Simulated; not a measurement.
# Zr/WSe₂/Zr, plane by plane

A film of WSe₂ between Zr on both sides, with empty space beyond the electrodes. The atoms were relaxed with PBE with D3(BJ) dispersion.

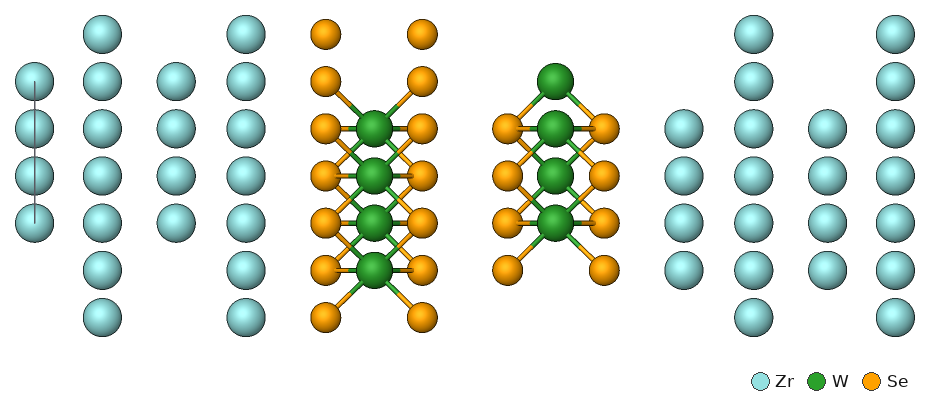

Left to right the picture shows four planes of Zr, six planes that each hold W or Se, and four planes of Zr. From its first to its last plane the WSe₂ film measures 9.74 Å. On both sides the electrode's nearest plane stands 2.79 Å away. To share one net in the plane, the materials are stretched (+) or compressed (−) along the interface: Zr by +2.2 %.

| plane | atoms | distance to the next (Å) |
| --- | --- | --- |
| 1 | 1 Zr | 2.37 |
| 2 | 1 Zr | 2.58 |
| 3 | 1 Zr | 2.44 |
| 4 | 1 Zr | 2.79 |
| 5 | 1 Se | 1.70 |
| 6 | 1 W | 1.67 |
| 7 | 1 Se | 2.98 |
| 8 | 1 Se | 1.67 |
| 9 | 1 W | 1.71 |
| 10 | 1 Se | 2.79 |
| 11 | 1 Zr | 2.44 |
| 12 | 1 Zr | 2.58 |
| 13 | 1 Zr | 2.37 |
| 14 | 1 Zr |  |

Measured cost: 49 s on 4 threads of Arm Neoverse V2, shared host (relaxation of atoms, PBE+D3(BJ), Zr4WSe2, 14 atoms, k-mesh 8×8×1, cutoff 420 eV).
